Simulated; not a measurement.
Input

```
crystal:
  periodic: [false, false, false]
  atoms:
    - {symbol: C, position_ang: [0.068583, -1.412617, 1.780224]}
    - {symbol: C, position_ang: [0.028860, -0.522394, 0.648737]}
    - {symbol: N, position_ang: [-0.002555, 0.183860, -0.248059]}
    - {symbol: Ga, position_ang: [-0.054749, 1.470190, -1.864913]}
    - {symbol: Cl, position_ang: [2.045504, 1.667449, -2.274681]}
    - {symbol: Cl, position_ang: [-1.031438, 3.168088, -0.981051]}
    - {symbol: Cl, position_ang: [-1.207081, 0.306996, -3.256414]}
    - {symbol: H, position_ang: [0.200419, -2.438369, 1.432319]}
    - {symbol: H, position_ang: [0.901956, -1.139232, 2.429354]}
    - {symbol: H, position_ang: [-0.866401, -1.335271, 2.337383]}
basis:
  gaussian: {orbitals: def2-TZVPP}
hamiltonian: {xc: pbe0, dispersion: d4}
output: {orbitals: {seedname: orbitals}}
```

Run with:

```sh
dft run in.yaml --threads 4 --pin off --events-out ev --progress --plain --max-ram 11315MiB
```

Geometry: PBE0-D4/def2-TZVP.

Theory: RKS PBE0-D4/def2-TZVPP.

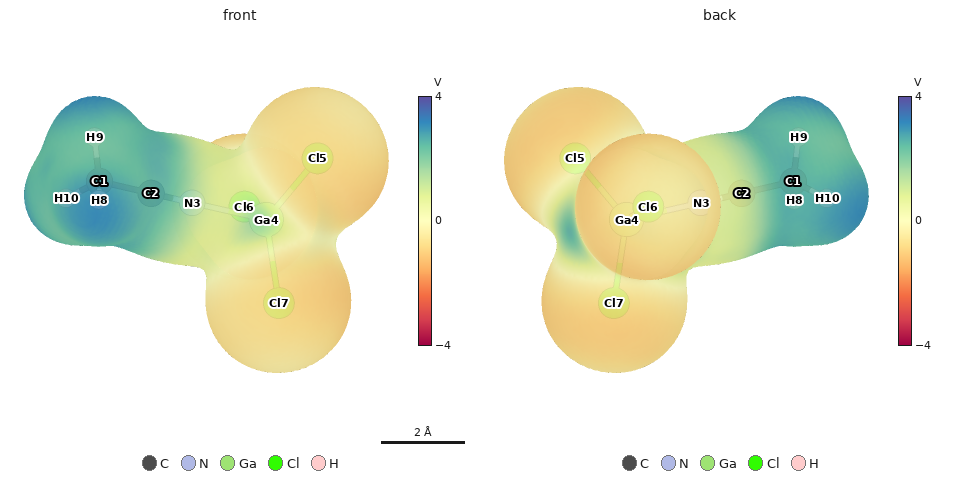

C$_{2}$H$_{3}$Cl$_{3}$GaN (SMILES CC#[N+][Ga-]([Cl])([Cl])[Cl]). The electrostatic potential painted on the density surface at 0.004 e/bohr³, seen from the front and from behind; red is negative and blue positive.

Describe the electrostatic potential map.

The most negative region (about −1.1 V, or −25 kcal/mol for a unit charge) lies over Cl5, Cl6 and Cl7, the most positive (about +3.1 V, or +71 kcal/mol for a unit charge) over H8, H9 and H10.

Run time: the PBE0-D4/def2-TZVPP single point behind this (10 atoms in its input) needed 2.5 s (wall time) on 4 threads of AMD EPYC 9R45. The host was shared, and the program was a development build.
